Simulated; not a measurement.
# Layer-resolved density of states of 1T-SbSeBr monolayer

The density of states of 1T-SbSeBr monolayer, projected onto the atoms of each layer (PBE-D3(BJ), 12 × 12 k-points in the plane). Symbols along the top name the layers, the dashed line is the valence edge. The brightest or darkest 1 % of values share one colour.

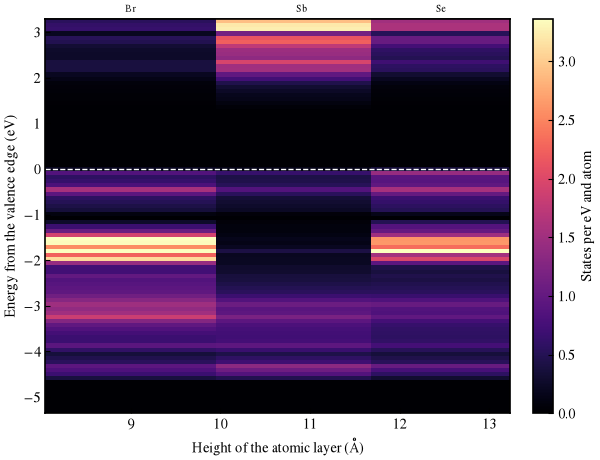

On this mesh of k-points the gap is 1.28 eV, and no layer has states in it. In the top 1 eV of the valence band the Se layer at 12.5 Å has the most states per atom (0.81 per eV), in the lowest 1 eV of the conduction band the Sb layer at 10.9 Å (0.52). Only some of the empty bands were computed, so the map stops below the last of them and may lack states near its top. Spin–orbit coupling is left out. Whether such a sheet can be made isn't tested here.

Cost of the run (SCF, bands and DOS, PBE-D3(BJ), SbSeBr, 3 atoms, k-mesh 12×12×1, cutoff 420 eV): 8.7 s of wall time on 2 threads of Intel Xeon Platinum 8488C (Sapphire Rapids), shared host.
